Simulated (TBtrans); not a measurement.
# Transmission: Os chain with one bond drawn out by 0.3 Å

The transmission of an Os chain with one bond drawn out by 0.3 Å, at zero bias (LDA in SIESTA and TBtrans, SZP basis). The grey steps count the channels that the perfect lead has open at each energy, the most that could pass. The atoms stand where they were built, without relaxation. Spin–orbit coupling is left out. Both spins are treated alike.

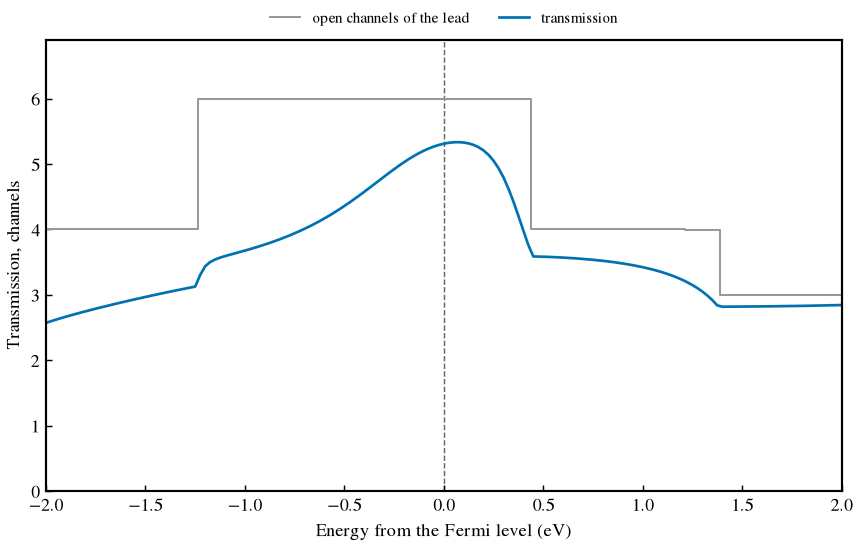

At the Fermi level the lead offers six channels for each spin, of which 5.31 get through. That makes a conductance of 5.31 G₀ (G₀ = 2e²/h). The leads are straight, evenly spaced chains, which a free chain of such atoms needn't be.

Values given without a source come from calculations.

Measured cost: 1.3 s on 4 MPI ranks of Arm Neoverse V2, shared host (TBtrans, transmission, LDA, Os, 12 atoms, k-mesh 1×1×2, basis SZP, transverse mesh 1×1). The earlier runs whose files it reads are not counted.
